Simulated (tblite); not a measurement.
# Run report: CH₂BClNP, molecular dynamics

System: CH₂BClNP, SMILES N#CB(P)Cl.
Method: GFN2-xTB Langevin dynamics, gas phase (tblite 0.8.0).

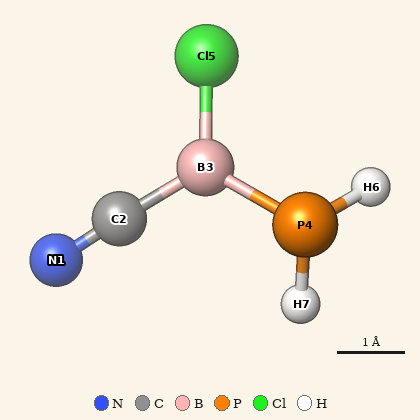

Fig. 1: The input geometry (ball-and-stick view, seen on its broad side; atoms are numbered from 1 in the order of the input). Bond lengths as drawn: B–C 1.52 Å, B–Cl 1.71 Å, B–P 1.89 Å, C–N 1.15 Å and H–P 1.38 Å.

Input file:
```
{"job": {"kind": "md", "xc": "GFN2-xTB", "basis": "xTB", "temperature": 400, "steps": 2000, "every": 50}, "charge": 0, "multiplicity": 1}
N     -2.287728    -1.401707    -0.136948
C     -1.486383    -0.583450    -0.050387
B     -0.381033     0.458443     0.041815
P      1.340633    -0.057575     0.635679
Cl    -0.759339     2.100831    -0.228198
H      2.103650     0.722853    -0.212061
H      1.473533    -1.234490    -0.076978
```

The first line tells a small driver script what to run in tblite; the rest is the geometry in Å.

Command:
```bash
OMP_NUM_THREADS=1 python <driver script> task.json out
```

Log:
```
t/fs     T/K      E/eV
    0.0   323.6   -390.45461
   25.0   270.2   -390.36705
   50.0   285.8   -390.32670
   75.0   366.2   -390.32304
  100.0   286.3   -390.26316
  125.0   534.4   -390.27455
  150.0   344.5   -390.16627
  175.0   434.7   -390.29498
  200.0   211.8   -390.18909
  225.0   257.9   -390.18722
  250.0   253.6   -390.10922
  275.0   440.2   -390.26546
  300.0   465.6   -390.20176
  325.0   392.5   -390.24993
  350.0   334.9   -390.20367
  375.0   379.2   -390.23849
  400.0   324.5   -390.11695
  425.0   396.1   -390.16810
  450.0   363.8   -390.27531
  475.0   328.0   -390.27470
  500.0   516.0   -390.25823
  525.0   429.1   -390.09851
  550.0   591.0   -390.16744
  575.0   538.1   -390.11645
  600.0   397.1   -390.07431
  625.0   565.3   -390.21033
  650.0   560.4   -390.16206
  675.0   470.4   -390.23967
  700.0   364.3   -390.05421
  725.0   323.7   -390.07618
  750.0   524.7   -390.17632
  775.0   523.1   -390.17495
  800.0   244.1   -390.08876
  825.0   444.9   -390.12298
  850.0   574.0   -390.18785
  875.0   605.9   -390.05773
  900.0   369.9   -389.96808
  925.0   605.8   -390.18793
  950.0   412.3   -390.20430
  975.0   461.6   -390.14634
 1000.0   592.8   -390.32409
```

Trajectory as extended XYZ (Å, eV, eV/Å), 14 of the 41 frames kept, from step=0 to step=40:
```
7
Properties=species:S:1:pos:R:3:forces:R:3 step=0 time_fs=0.0 energy=-390.45461 temperature=323.6
N    -2.2877   -1.4017   -0.1369    0.0041   0.0058   0.0005
C    -1.4864   -0.5834   -0.0504   -0.0033  -0.0058  -0.0004
B    -0.3810    0.4584    0.0418   -0.0003  -0.0007  -0.0003
P     1.3406   -0.0576    0.6357    0.0004   0.0007  -0.0005
Cl   -0.7593    2.1008   -0.2282   -0.0003   0.0002   0.0000
H     2.1036    0.7229   -0.2121   -0.0001  -0.0001   0.0006
H     1.4735   -1.2345   -0.0770   -0.0006   0.0000   0.0000
7
Properties=species:S:1:pos:R:3:forces:R:3 step=3 time_fs=75.0 energy=-390.32304 temperature=366.2
N    -2.3763   -1.3659   -0.0356   -0.0819   0.0591   0.0016
C    -1.6245   -0.5057    0.0949   -0.3985  -0.5458   0.0166
B    -0.5098    0.4911    0.2062   -0.5328   0.5719  -0.3979
P     1.1567   -0.0968    0.7305    0.9459  -0.7987  -0.3196
Cl   -0.8710    2.1503   -0.1454    0.1988  -0.2403   0.1470
H     1.8625    0.6751   -0.1918    0.1094  -0.2837   0.1556
H     1.2842   -1.4084    0.0949   -0.2410   1.2375   0.3967
7
Properties=species:S:1:pos:R:3:forces:R:3 step=6 time_fs=150.0 energy=-390.16627 temperature=344.5
N    -2.7375   -1.3140    0.2221   -1.7869  -1.9059  -0.1565
C    -1.9541   -0.5075    0.3184    2.1407   2.6466   0.1988
B    -0.7948    0.5350    0.3058   -0.0076  -2.5331   0.1342
P     0.9298   -0.1606    0.6809    0.1554  -0.8559   0.3761
Cl   -0.9142    2.1155   -0.0376   -0.4401   1.8062  -0.3891
H     1.6327    0.2250   -0.4680   -0.2959  -0.4117   0.1676
H     0.7347   -1.5957    0.5362    0.2346   1.2539  -0.3311
7
Properties=species:S:1:pos:R:3:forces:R:3 step=9 time_fs=225.0 energy=-390.18722 temperature=257.9
N    -2.8019   -1.0968    0.6906   -0.4429  -0.2807   0.1186
C    -2.0532   -0.2405    0.5348   -1.1243  -0.4389   0.2423
B    -0.9022    0.6132    0.2233    1.2161   0.1600  -0.4876
P     0.6649   -0.3334    0.5446    0.7583  -0.4604   0.5700
Cl   -0.8770    2.2453   -0.2354   -0.0773   0.2322  -0.0685
H     1.5251   -0.2760   -0.5143    0.0155   0.2438  -0.2480
H     0.4773   -1.7195    0.5127   -0.3454   0.5441  -0.1268
7
Properties=species:S:1:pos:R:3:forces:R:3 step=12 time_fs=300.0 energy=-390.20176 temperature=465.6
N    -3.1528   -0.6610    0.5991    2.2858   1.8835   0.5415
C    -2.1714   -0.0092    0.6639   -3.4576  -2.8751  -0.4527
B    -0.8454    0.4589    0.2198    0.7385   0.6343   0.3827
P     0.7229   -0.5213    0.4746    0.1655   0.3584   0.6748
Cl   -0.7415    2.0554   -0.2985    0.1478   0.7467  -0.4182
H     1.2954   -0.2906   -0.7336    0.2415  -0.0685  -0.4867
H     0.2406   -1.7640    0.2630   -0.1215  -0.6794  -0.2415
7
Properties=species:S:1:pos:R:3:forces:R:3 step=15 time_fs=375.0 energy=-390.23849 temperature=379.2
N    -3.5644   -0.0310    0.5761   -0.4959  -0.0899   0.0203
C    -2.4375   -0.0162    0.3774    0.5841  -0.5567   0.1493
B    -0.9553    0.2390    0.1649   -0.0143   1.1894  -0.2096
P     0.6760   -0.6027    0.6184   -0.4227  -0.6560  -0.2804
Cl   -0.8860    1.9467   -0.2857    0.3103  -0.3632   0.0501
H     1.5162    0.0781   -0.2314    0.0301   0.1657  -0.1187
H     0.5744   -1.7375   -0.2120    0.0083   0.3108   0.3891
7
Properties=species:S:1:pos:R:3:forces:R:3 step=18 time_fs=450.0 energy=-390.27531 temperature=363.8
N    -3.6936   -0.3030    0.1264   -2.6231  -0.5816   0.0263
C    -2.6129    0.0022    0.2462    2.7653   0.1049  -0.3387
B    -1.1306    0.3205    0.0384    0.1469   0.5118   0.5112
P     0.2561   -0.8493    0.6145   -0.6038   0.1502   0.1125
Cl   -0.8989    1.9827   -0.3817    0.2701  -0.2492  -0.0289
H     1.3851   -0.4891   -0.1081   -0.3097  -0.1314  -0.2661
H    -0.1845   -1.9967   -0.0428    0.3545   0.1952  -0.0164
7
Properties=species:S:1:pos:R:3:forces:R:3 step=22 time_fs=550.0 energy=-390.16744 temperature=591.0
N    -3.8013   -0.6063    0.0794   -1.0378  -0.7122   0.0594
C    -2.8389    0.0010    0.0464    1.7080   1.7135  -0.0841
B    -1.4507    0.6930   -0.0775   -0.0631  -0.1804  -0.7036
P    -0.0283   -0.6578    0.0929   -0.4243  -0.0077  -0.1110
Cl   -1.0662    2.2894   -0.6833   -0.5100  -1.0272   0.5354
H    -0.1476   -1.0716   -1.2455    0.0808   0.2656   0.1861
H    -0.9510   -1.6336    0.4715    0.2463  -0.0516   0.1179
7
Properties=species:S:1:pos:R:3:forces:R:3 step=25 time_fs=625.0 energy=-390.21033 temperature=565.3
N    -3.8566   -0.2636    0.2031    0.5776   0.1907  -0.0320
C    -2.8528    0.2522   -0.0418   -0.9515   0.0633  -0.2676
B    -1.5259    0.8746   -0.3982    0.9478   0.2932   0.5929
P    -0.0531   -0.2812    0.3655   -0.7970   0.3395  -0.5103
Cl   -1.3346    2.5147   -0.9423   -0.1041  -1.0392   0.1717
H     0.3431   -0.8512   -0.8392    0.0328   0.0964   0.0032
H    -0.9674   -1.3141    0.6163    0.2944   0.0562   0.0422
7
Properties=species:S:1:pos:R:3:forces:R:3 step=28 time_fs=700.0 energy=-390.05421 temperature=364.3
N    -4.0437   -0.2292    0.5076    1.1804   0.2024  -0.2611
C    -3.0369    0.2249    0.1532   -2.0357   0.2087   0.0030
B    -1.8026    0.9310   -0.3146    1.3418  -0.6352   0.0587
P    -0.1805   -0.0045    0.3438    0.5205   0.8825  -0.1656
Cl   -1.5487    2.4244   -1.0811   -0.5498  -0.1326   0.1198
H     0.6059    1.1091   -0.0284   -0.0243  -0.4071   0.3594
H     0.3182   -0.6833   -0.7566   -0.4330  -0.1188  -0.1141
7
Properties=species:S:1:pos:R:3:forces:R:3 step=31 time_fs=775.0 energy=-390.17495 temperature=523.1
N    -3.9253   -0.4463    0.8388    0.9712   0.4480  -0.3232
C    -3.0347    0.1399    0.3909   -0.5446   0.6401  -0.6203
B    -1.8368    0.9555   -0.2728   -0.7019  -1.1010   1.3548
P    -0.3211    0.0289    0.4737   -0.4409   0.3702  -0.1673
Cl   -2.0350    2.4209   -1.0928    0.0833  -0.2642   0.0710
H     0.5896    0.1932   -0.5405    0.1549  -0.2476  -0.2523
H    -0.8776   -1.2134    0.1435    0.4781   0.1545  -0.0627
7
Properties=species:S:1:pos:R:3:forces:R:3 step=34 time_fs=850.0 energy=-390.18785 temperature=574.0
N    -4.1024   -0.4901    0.8886   -1.8095  -1.0436   0.7154
C    -3.1424    0.0357    0.6081    3.0806   1.8044  -1.4917
B    -1.8105    0.7208    0.0242   -1.8915   0.2210   0.3644
P    -0.1351    0.1275    0.5960    0.3144   0.0904   0.7398
Cl   -1.9993    2.1912   -0.8745    0.0307  -0.6554   0.2085
H     0.1495   -0.7260   -0.4178    0.1356  -0.3229  -0.5043
H    -0.6442   -0.8683    1.4166    0.1397  -0.0940  -0.0322
7
Properties=species:S:1:pos:R:3:forces:R:3 step=37 time_fs=925.0 energy=-390.18793 temperature=605.8
N    -4.1556   -0.4878    0.9825   -1.6903  -0.8615   0.5980
C    -3.1229   -0.0465    0.8212    1.4712   0.8054  -0.7923
B    -1.8751    0.5783    0.2481   -0.2833   1.3140  -0.4480
P    -0.0905    0.3391    0.5005    1.0587  -0.9667  -0.1517
Cl   -2.0328    2.1329   -0.6420   -0.4542  -0.6274   0.3253
H     0.3639    0.5913   -0.7954   -0.0554   0.0011   0.3495
H     0.1038   -1.0483    0.4504   -0.0467   0.3350   0.1193
7
Properties=species:S:1:pos:R:3:forces:R:3 step=40 time_fs=1000.0 energy=-390.32409 temperature=592.8
N    -3.8323   -0.7433    1.1142    0.5165   0.3948  -0.2149
C    -3.0125   -0.0119    0.7678    0.3738   0.5706  -0.1924
B    -1.8786    0.9840    0.2857   -0.7039  -0.8058  -0.1560
P    -0.1311    0.5701    0.8928    0.2786   0.7235  -0.0333
Cl   -2.3186    2.3412   -0.6987    0.1952  -0.4249   0.4820
H     0.7481    1.0763   -0.0733   -0.4574   0.0456   0.1685
H     0.0365   -0.7179    0.4944   -0.2027  -0.5038  -0.0540
```

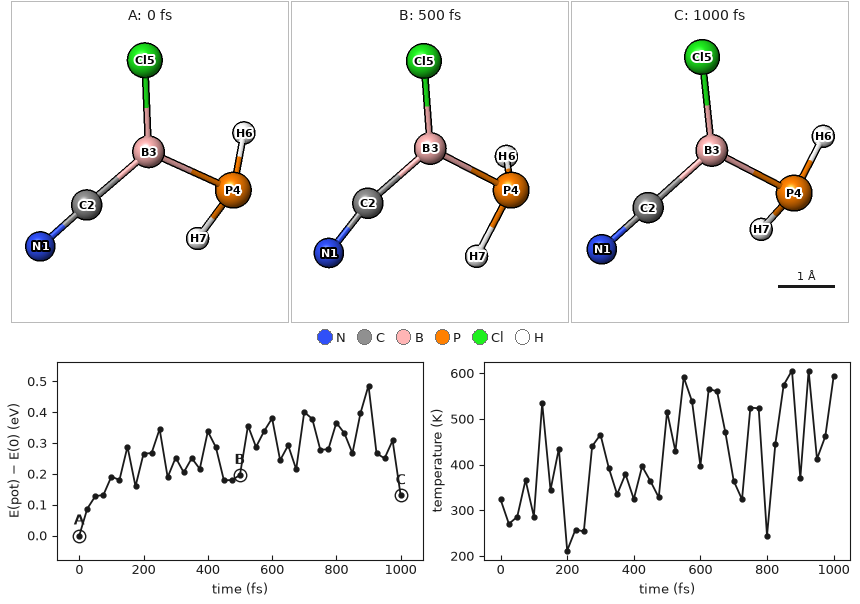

Fig. 2: Frames of the molecular dynamics (ball-and-stick, seen at a tilt) above the curves, on which the letters mark them. The trajectory kept here has 41 frames over 1000 fs. The temperature starts at 324 K, ranges from 212 to 606 K and averages 482 K over the second half. The potential energy ends 0.131 eV above its first value. After an unweighted best fit of the last frame on the first, the root-mean-square displacement is 0.15 Å, and H6 has moved furthest (0.25 Å).

Key numbers:

| quantity | value |
| --- | --- |
| outcome | finished |
| mean temperature over the second half | 482 K |
| trajectory | 41 frames kept, 1000 fs |
| hardware | 1 CPU thread, shared host |
| wall time | 17 s |
| peak memory | 0.18 GiB |

Hardware: one thread of Intel Xeon at 2.5 GHz. The machine was shared with other jobs.
